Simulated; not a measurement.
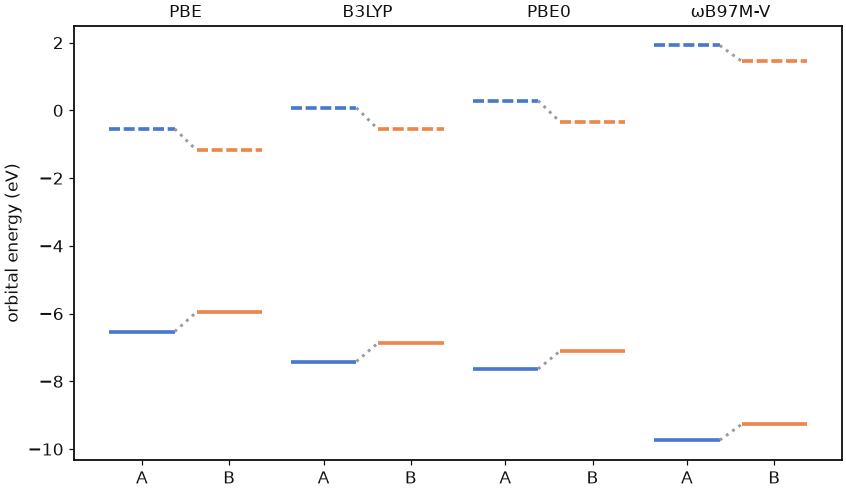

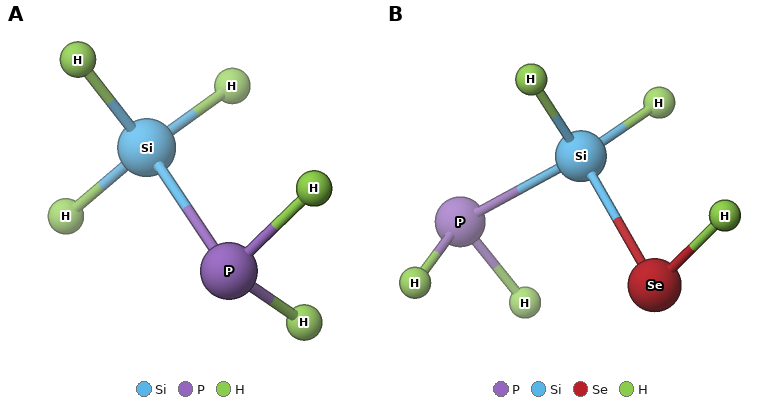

One change: A, SiPH₅ (SMILES [SiH3]P), becomes B, SiPH₅Se (SMILES P[SiH2][SeH]). H on Si is replaced by SeH. HOMO (solid) and LUMO (dashed) computed in def2-TZVPP at PBE0-D4/def2-TZVP geometries, both minima by their frequencies, gas phase. Empty levels above zero depend strongly on the basis.

Question: What does the change do to HOMO and LUMO?

Answer: PBE: the HOMO rises by 0.58 eV, the LUMO falls by 0.63 eV, and the separation goes from 5.98 to 4.78 eV. B3LYP: the HOMO rises by 0.55 eV, the LUMO falls by 0.64 eV, and the separation goes from 7.49 to 6.30 eV. PBE0: the HOMO rises by 0.52 eV, the LUMO falls by 0.62 eV, and the separation goes from 7.92 to 6.78 eV. ωB97M-V: the HOMO rises by 0.47 eV, the LUMO falls by 0.47 eV, and the separation goes from 11.65 to 10.72 eV.

Question: Do the functionals agree on the effect?

Answer: They agree on the direction for both levels; the HOMO shift lies between 0.47 and 0.58 eV and the LUMO shift between −0.64 and −0.47 eV, while the separations themselves differ by up to 5.9 eV between functionals.
